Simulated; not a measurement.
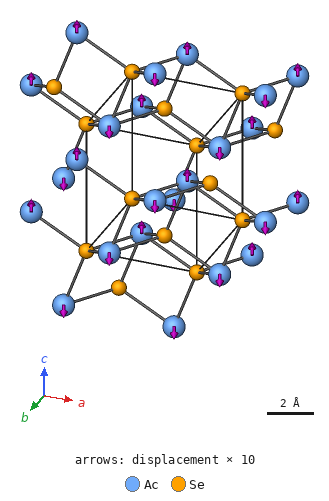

This is a relaxation of crystalline AcSe (built on the PbO type) (coarse preliminary run). The starting structure is drawn; purple arrows show the displacements (the part carried along by the change of the cell is left out), 10 times their true length.

A ball-and-stick model of the cell of the calculation, seen from a free direction.

Case: volume 42.966 Å^3/atom.

The calculation used DFT PBEsol, scalar-relativistic, plane waves, PAW. Settings: plane-wave cutoff 600 eV; k-point mesh 4 × 4 × 4; occupations gaussian; smearing width 0.05 eV; no spin polarisation; cell relaxed at fixed volume; force threshold 0.04 eV/Å; at most 40 steps.

Describe the change and its energy.

After 2 accepted moves (4 points after the start) the energy has fallen by 43.1 meV per cell of the calculation. The largest force component goes from 0.47 to 0.03 eV/Å. The pressure goes from 1.48 to −0.04 GPa. The line search rejected the trial step at point 1 of the run, counted from 0. The SCF was repeated once at an unchanged geometry on a basis and grid sized afresh for the cell, which shifted the energy by less than 0.05 meV per cell of the calculation at most. The largest moves relative to the cell, 0.065 Å, are those of Ac atoms. Se stays in place. The drawn cell changes at constant volume: a = b 5.225 → 5.283 Å (+1.1 %), c 6.295 → 6.158 Å (−2.2 %). Near-neighbour distances that change, for instance: Ac–Se 2.964 → 3.006 Å. The space group stays P4/nmm (No. 129). The run took about 2.2 core-minutes on a shared host.
